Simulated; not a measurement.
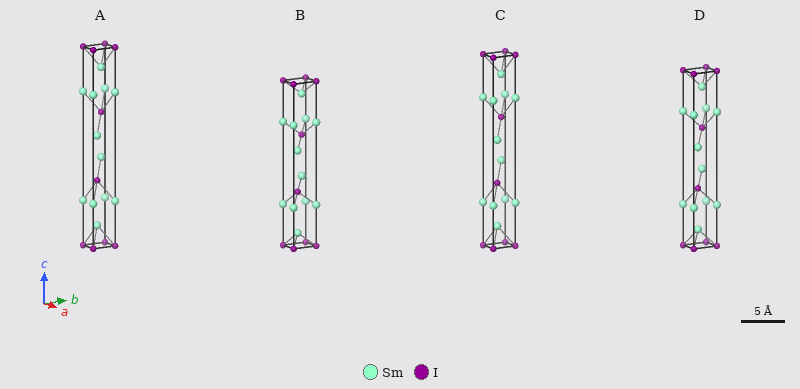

4 geometries from one relaxation of solid Sm2I (a generated structure, set up in R-3m) (coarse preliminary run), in shuffled order. A ball-and-stick model of the conventional cell (3 times the calculation's cell), seen slightly off an axis. Lengths and directions refer to the drawn axes.

These are results of DFT PBE, scalar-relativistic, plane waves, PAW; 4f electrons in the core of a trivalent norm-conserving potential, not measurements. Set-up: plane-wave cutoff 690 eV; k-point mesh 6 × 6 × 6; occupations gaussian; smearing width 0.1 eV; no spin polarisation; cell and atoms relaxed; force threshold 0.04 eV/Å; at most 70 steps.

Q: Put them in the order of the run, from the start to the converged end.

A: B, D, C, A. They are steps 0, 2, 4, 9, at +592 meV per atom, +164 meV per atom, +19.3 meV per atom relative to the last. After 7 accepted moves (9 points after the start) the energy has fallen by 592 meV per atom. The largest force component goes from 2.9 to 0.0077 eV/Å. The pressure goes from 14.72 to 0.00 GPa. The SCF was repeated twice at an unchanged geometry on a basis and grid sized afresh for the cell, which shifted the energy by 7.4 meV per atom at most. The largest moves relative to the cell, 0.57 Å, are those of Sm atoms. I stays in place. The drawn cell changes as follows: a = b 3.976 → 3.844 Å (−3.3 %), c 19.448 → 23.463 Å (+20.6 %); the volume changes by +12.8 %. Some distances before and after: I–Sm 2.810 → 3.358 Å, Sm–Sm 3.972 → 3.557 Å. Among the angles between lasting bonds that change: Sm–I–Sm 90.1° → 69.8°, I–Sm–I 90.1° → 69.8°, Sm–I–Sm 89.9° → 110.2°. The space group stays R-3m (No. 166). The run took 3.1 min on 1 thread of Intel(R) Xeon(R) Processor @ 2.50GHz (Skylake/Cascade Lake) (shared host), peak memory 0.5 GiB.
